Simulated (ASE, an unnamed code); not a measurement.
# Twisted 2H-WTe2 bilayer, 38.21° (42 atoms): geometry optimisation, part 2 of 2

Aim: bring twisted 2H-WTe2 bilayer, 38.21° (42 atoms) to a nearby minimum of the energy and see what moves.

unnamed code; Kohn-Sham DFT, PBE+D4, PAW (set soft_2), plane waves.

The cell: 14 W and 28 Te. No spin–orbit coupling is included.

So far. Step 2 (Relaxation): The relaxation changed the energy by -3.06 meV/atom, and atoms moved by 0.03 Å r.m.s., 0.051 Å at most.

## (4) Single point at the relaxed geometry

One more single point at the end of the walk gives the fuller output and checks the residual forces.

input.yaml

```yaml
crystal:
  lattice:
    - [9.313, 0.0, 0.0]
    - [-4.6565, 8.06529, 0.0]
    - [0.0, 0.0, 24.91]
  atoms:
    - { symbol: W, position: [0.18996, 0.23682, 0.35454] }
    - { symbol: Te, position: [0.23725, 0.04578, 0.42772] }
    - { symbol: Te, position: [0.23752, 0.04676, 0.28149] }
    - { symbol: W, position: [0.33308, 0.66671, 0.35493] }
    [... 32 atom lines left out ...]
    - { symbol: W, position: [0.76317, 0.80942, 0.64546] }
    - { symbol: Te, position: [0.80931, 0.04686, 0.71861] }
    - { symbol: Te, position: [0.80845, 0.04587, 0.57226] }
    - { symbol: W, position: [0.90695, 0.52495, 0.6456] }
    - { symbol: Te, position: [0.95323, 0.76216, 0.71862] }
    - { symbol: Te, position: [0.95438, 0.76236, 0.57232] }
kpoints:
  mp_grid: { grid: [2, 2, 1] }
hamiltonian:
  xc: pbe
  dispersion: d4
scf:
  occupations: { method: gaussian, width: 0.05 }
output:
  forces: true
  populations: true
  dos:
    method: { smearing: { sigma: 0.1 } }
    de: 0.1
    projected:
      site_lists:
        Te: [Te]
        W: [W]
        layer_1: [0, 1, 2, 3, 4, 5, 6, 7, 8, 9, 10, 11, 12, 13, 14, 15, 16, 17, 18, 19, 20]
        layer_2: [21, 22, 23, 24, 25, 26, 27, 28, 29, 30, 31, 32, 33, 34, 35, 36, 37, 38, 39, 40, 41]
  eigenvalues: true
  write_density: true
  write_potential: true
  volumetric_format: npy
  elf: true
```

Started as:

```bash
$ dft run input.yaml --threads 8 --pin off --max-ram 15872MiB --backend cpu --events-out ev --progress --plain --runs-dir out
```

Numbers of over 12 decimals in the logs are rounded to 6 here.

The log of the run:

```text
[...]
Crystal: 42 atoms, lattice volume = 1871.041 Å³
Basis set: ecut = 420 eV, 36599 PW (Γ), exchange–correlation on 128×128×360 points (8 copies of the dense FFT grid, shifted against one another)
Bands: 387, of which v1, the nominal top of the filled ones, is band 322 counted from 1 (321 counted from 0)
Symmetry: 1 space group operations
[...]
k-points: 4
[...]
SCF iter   1: F=—  HF=-340849.178425 eV  |F-HF|=—  |Δ(HF+E_count)|=         —  Δρ=3.31e-3  dr2=4.93e-1  ethr=1.77e-3  ⟨swp⟩=8.0  Hψ=6415  notcnv=0
[...]
SCF iter  11: F=-340849.227444 eV  HF=-340849.227444 eV  |F-HF|=5.18e-9  |Δ(HF+E_count)|=   1.97e-7  Δρ=8.01e-7  dr2=2.47e-8  ethr=1.55e-11  ⟨swp⟩=19.0  Hψ=13251  notcnv=0
SCF 1 converged in 11 iterations: F = -340849.227444 eV  dr2 = 2.47e-8
[...]
WARN: The output density's exchange-correlation potential varies sharply where the density is thin. Do not read a vacuum level from v_tot or v_xc, or from such a field of the output density. On a cell that repeats whose density bears no net charge and no dipole along the vacuum's axis use v_es (v_loc + v_h of the components); [...]
SCF converged after 11 iterations
Free energy (F): -340849.227444 eV
[...]
Internal energy: -340849.227444 eV  (E = F + TS)
E sigma→0 (E₀):  -340849.227444 eV
Fermi energy:    5.702954 eV
[...]
--- Forces (eV/Å), atoms counted from 1 ---
  atom   1  W      0.01199409    -0.00396360     0.00018275
  atom   2  Te     0.00145294     0.00204264     0.00696075
  atom   3  Te    -0.00189415     0.00277146    -0.00657568
  atom   4  W      0.00624526    -0.00151380     0.00156760
  atom   5  Te    -0.00361576    -0.00234911     0.00223740
  atom   6  Te     0.00556824     0.00201661     0.00258138
  atom   7  W     -0.00436133     0.00558861     0.00234194
  atom   8  Te    -0.00545413     0.00676175    -0.00324407
  atom   9  Te    -0.00239359    -0.00090356     0.00485691
  atom  10  W     -0.00658030     0.01244288     0.00296161
  atom  11  Te     0.00087079     0.00147241    -0.00485519
  atom  12  Te     0.00422183     0.00048968    -0.01068392
  atom  13  W     -0.00679638     0.00432621     0.00023836
  atom  14  Te     0.00717205    -0.00859123     0.00498890
[...]
atom  41  Te     0.00236692     0.00596029    -0.00215250
  atom  42  Te    -0.00519111     0.00214141    -0.01248171
  max |Σ_I F_I| component: 2.35e-6 eV/Å
--- Band table (eV) ---
[...]
--- Löwdin populations: 42 sites ---
  site symbol       q [e]
     0      W     13.8902
     1     Te     15.9393
     2     Te     15.9333
[...]
41     Te     15.9389
  spilling = 0.005230 (of n_electrons = 644.000000)
```

Elapsed: 79 s, on 8 threads of Arm Neoverse V1, shared host; peak memory 11 GiB.

The program notes that the exchange-correlation potential is rough where the density is thin.

Read from the output:

- free energy: -340849.2274 eV
- free energy per atom: -8115.4578 eV/atom
- SCF cycles: 11
- r.m.s. force component: 0.00584 eV/Å
- longest force: 0.02164 eV/Å
- Fermi energy: 5.703 eV
- gap (highest filled to lowest empty level): 1.397 eV
- potential in mid-vacuum, over the Fermi level: 4.127 eV
- potential 4.5 Å over the upper face: 4.127 eV
- potential 4.5 Å under the lower face: 4.127 eV
- spilling of the projection: 0.00523

Löwdin charges by element (they lack the spilled electrons, 0.080 e an atom on average):

| element | coordination | atoms | mean charge (e) | spread | least | most |
| --- | --- | --- | --- | --- | --- | --- |
| Te | all | 28 | 0.0646 | 0.0032 | 0.0607 | 0.0689 |
| W | all | 14 | 0.111 | 0.0015 | 0.110 | 0.114 |

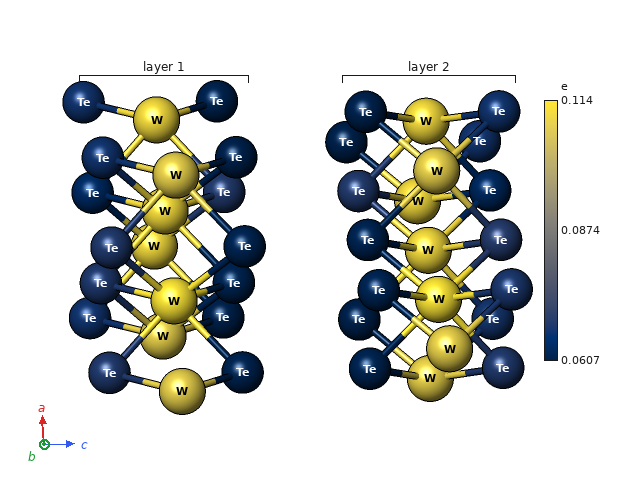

Atoms coloured by Löwdin charge.

By region:

| region | atoms | mean length of the force (eV/Å) |
| --- | --- | --- |
| layer 1 | 21 | 0.008 |
| layer 2 | 21 | 0.01 |

States in the cell by windows of 1 eV, zero at the Fermi level; the larger projections on atomic orbitals stand beside the total:

| from (eV) | to (eV) | total | Te p | layer 2 | layer 1 | W d | W s | Te s |
| --- | --- | --- | --- | --- | --- | --- | --- | --- |
| -14 | -13 | 6.3 | 0.3 | 3.2 | 3.2 | 0.1 | 1.8 | 4.1 |
| -13 | -12 | 13.1 | 0.9 | 6.5 | 6.5 | 0.4 | 1.2 | 10.5 |
| -12 | -11 | 31.5 | 1.4 | 15.7 | 15.7 | 3.0 | 0.9 | 26.1 |
| -11 | -10 | 5.1 | 0.0 | 2.5 | 2.5 | 0.8 | 0.0 | 4.2 |
| -10 | -7 | 0.0 | 0.0 | 0.0 | 0.0 | 0.0 | 0.0 | 0.0 |
| -7 | -6 | 5.3 | 3.6 | 2.6 | 2.6 | 0.7 | 0.7 | 0.2 |
| -6 | -5 | 31.7 | 20.6 | 15.7 | 15.7 | 7.0 | 2.2 | 1.5 |
| -5 | -4 | 30.7 | 20.2 | 15.2 | 15.2 | 7.1 | 1.1 | 1.8 |
| -4 | -3 | 31.7 | 19.5 | 15.6 | 15.6 | 10.1 | 0.5 | 0.9 |
| -3 | -2 | 42.3 | 23.5 | 20.8 | 20.8 | 16.9 | 0.2 | 0.9 |
| -2 | -1 | 40.0 | 18.7 | 19.5 | 19.5 | 19.3 | 0.2 | 0.6 |
| -1 | 0 | 14.3 | 5.4 | 7.0 | 7.0 | 8.0 | 0.3 | 0.2 |
| 0 | 1 | 8.4 | 2.0 | 4.0 | 4.0 | 5.6 | 0.3 | 0.1 |
| 1 | 2 | 55.5 | 16.0 | 26.4 | 26.4 | 34.3 | 1.4 | 1.1 |
| 2 | 3 | 24.4 | 10.3 | 11.1 | 11.1 | 9.2 | 1.9 | 0.7 |
| 3 | 4 | 32.4 | 13.9 | 14.0 | 14.0 | 10.8 | 2.4 | 1.0 |

The stored curve holds about 252 of the 644 electrons; the rest, give or take the few that broadening carries across the Fermi level, lie in deeper levels below its range.

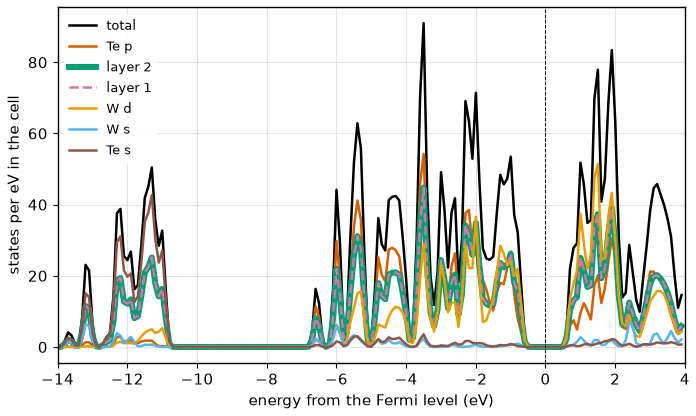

Total and projected density of states, with the broadening of the input.

The levels nearest the highest filled one (over half full), pooled over k-points and spins:

| level less the highest filled one (eV) | occupation |
| --- | --- |
| -0.0874 | 2 |
| -0.0855 | 2 |
| -0.0446 | 2 |
| -0.0427 | 2 |
| -0.0415 | 2 |
| 0 | 2 |
| 1.40 | 0 |
| 1.43 | 0 |
| 1.43 | 0 |
| 1.43 | 0 |
| 1.45 | 0 |
| 1.45 | 0 |

Planar average of the electrostatic potential energy along the normal, with the Fermi level as zero, after a running mean with a triangular window 4 Å wide at its base:

| height (Å) | potential energy (eV) |
| --- | --- |
| 0.0 | 4.13 |
| 1.0 | 4.13 |
| 1.9 | 4.13 |
| 2.9 | 4.12 |
| 4.0 | 3.98 |
| 5.0 | 2.83 |
| 6.0 | 0.43 |
| 6.9 | -2.75 |
| 7.9 | -6.59 |
| 8.9 | -8.59 |
| 10.0 | -5.93 |
| 10.9 | -2.15 |
| 11.9 | 0.25 |
| 12.9 | 0.42 |
| 13.8 | -1.72 |
| 14.8 | -5.40 |
| 15.9 | -8.51 |
| 16.9 | -7.05 |
| 17.9 | -3.28 |
| 18.8 | -0.02 |
| 19.8 | 2.56 |
| 20.8 | 3.91 |
| 21.9 | 4.12 |
| 22.8 | 4.13 |
| 23.8 | 4.13 |
| 24.8 | 4.13 |

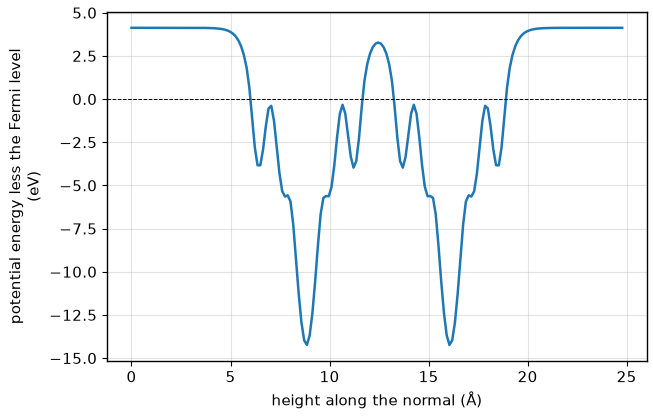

Planar average of the electrostatic potential energy; the dashed line is the Fermi level.

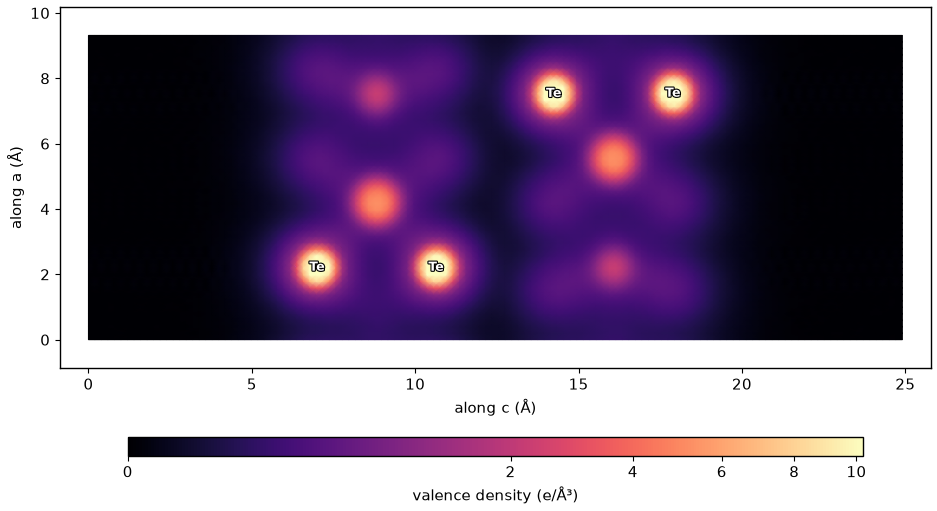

Valence density in the ca plane at fractional y = 0.046, with atoms of Te within 0.2 Å of it. It is the smooth field of the valence electrons, not physical close to the nuclei. The colour scale is stretched toward low values.

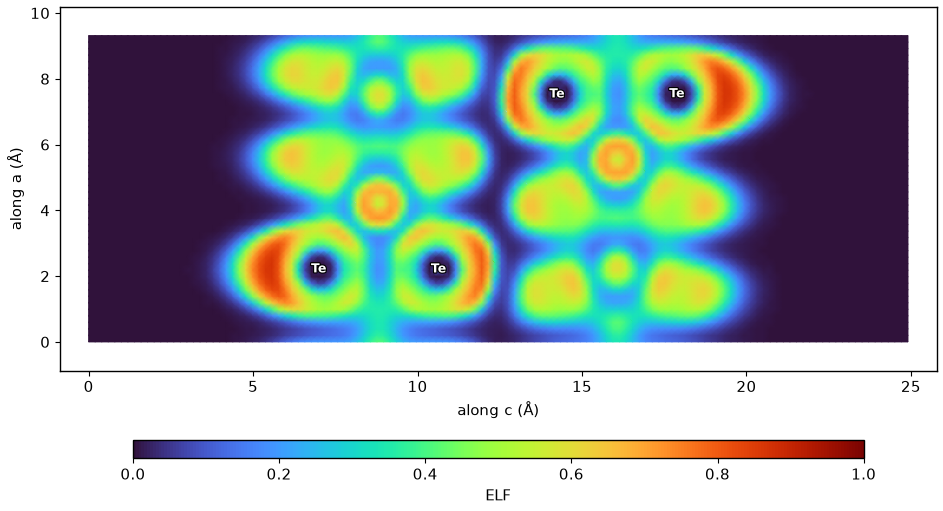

ELF in the ca plane at fractional y = 0.046, with atoms of Te within 0.2 Å of it. It is the smooth field of the valence electrons, not physical close to the nuclei.

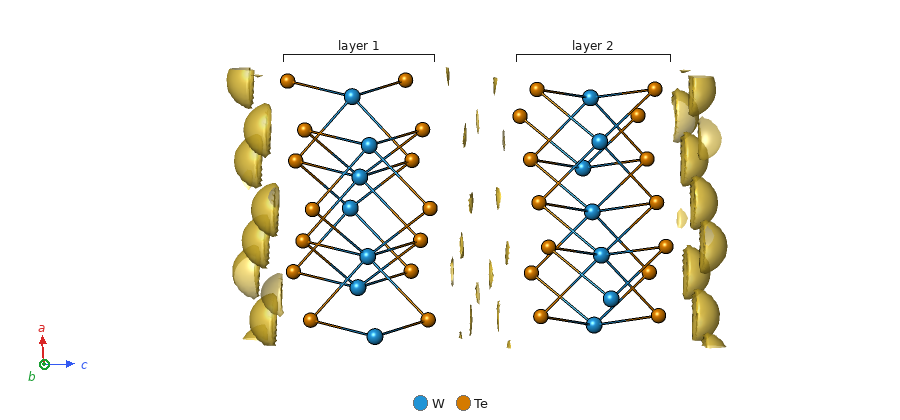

Surface of ELF = 0.79.

Mean Löwdin charges: Te +0.06, W +0.11 e (they miss 0.52 % of the electrons, so they add up to more than the cell's charge). Charges this small depend on the projection, at times even in sign. The largest share in the top eV of filled states is W d (54 % of the projected weight), and in the lowest eV of empty states W d (69 % of the projected weight). The potential stands 4.83 eV above the highest filled level over the upper face and 4.83 eV under the lower one, a reading of the ionisation potential at this level on the run's k-points.

Local excerpt of 13 atoms (numbers count through the whole input) about W22, picked at random; x, y, z are measured from there.

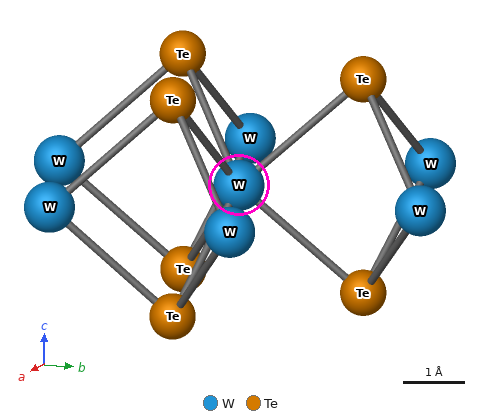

The atoms of the table, within 3.5 Å (arrows a, b, c point along x, y, z); some may hide others; the central atom is ringed.

| atom | x | y | z | distance (Å) | bonds | Löwdin charge (e) |
| --- | --- | --- | --- | --- | --- | --- |
| W22 | 0.00 | 0.00 | 0.00 | 0.00 | 6 | 0.11 |
| Te24 | -0.67 | 1.94 | -1.79 | 2.72 | 3 | 0.07 |
| Te32 | -1.34 | -1.53 | 1.81 | 2.72 | 3 | 0.07 |
| Te38 | 1.99 | -0.38 | 1.82 | 2.72 | 3 | 0.07 |
| Te39 | 1.99 | -0.38 | -1.83 | 2.73 | 3 | 0.06 |
| Te33 | -1.35 | -1.52 | -1.82 | 2.73 | 3 | 0.06 |
| Te23 | -0.67 | 1.93 | 1.81 | 2.73 | 3 | 0.06 |
| W31 | -0.67 | -3.44 | -0.01 | 3.51 | 6 | 0.11 |
| W34 | 3.32 | 1.16 | 0.00 | 3.51 | 6 | 0.11 |
| W37 | 2.67 | -2.29 | 0.00 | 3.52 | 6 | 0.11 |
| W28 | -3.34 | -1.13 | 0.00 | 3.52 | 6 | 0.11 |
| W40 | 0.68 | 3.48 | 0.00 | 3.55 | 6 | 0.11 |
| W25 | -2.68 | 2.32 | 0.00 | 3.55 | 6 | 0.11 |

The column of bonds counts only the pairs Te-W within 3.12 Å; other neighbours, such as metal atoms beside each other in a compound, aren't counted, and periodic images can show an atom twice.

## (5) What came out

```
energy change in the relaxation                  : -3.065 meV/atom
r.m.s. displacement                              : 0.03 Å
largest displacement                             : 0.051 Å
free energy per atom                             : -8115.4578 eV/atom
r.m.s. force component                           : 0.00584 eV/Å
gap (highest filled to lowest empty level) : 1.397 eV
potential in mid-vacuum, over the Fermi level    : 4.127 eV
wall time of the 2 DFT runs                      : 3.2 min
```

What this shows: Relaxation lowers the energy by 3.06 meV/atom and moves atoms by 0.03 Å r.m.s. By the final cutoffs no bond was broken or made. From the first step to the last the energy fell by 0.129 eV, and the largest move was 0.05 Å (Te33). By these cutoffs all Te atoms have 3 and all W atoms have 6 bonded neighbours. Between filled and empty levels lie 1.40 eV on the run's k-points; the mesh holds the band edges only if they fold onto it, so the gap at this level can be narrower or closed. The potential stands 4.83 eV above the highest filled level over the upper face and 4.83 eV under the lower one, a reading of the ionisation potential at this level on the run's k-points.

**Limits.** The relaxed geometry lies near a switch of the dispersion model's C6 values, so it may be an artefact of their interpolation.

[Logs are printed without paths, hosts, clocks, repeated set-up lines and the standing remarks that a program may print on its own settings, such as how far it seeks lower states.]

[Hosts, paths, dates, database ids (printed as entryN), source tags and the programs' standing remarks are cut or masked in the printed files.]
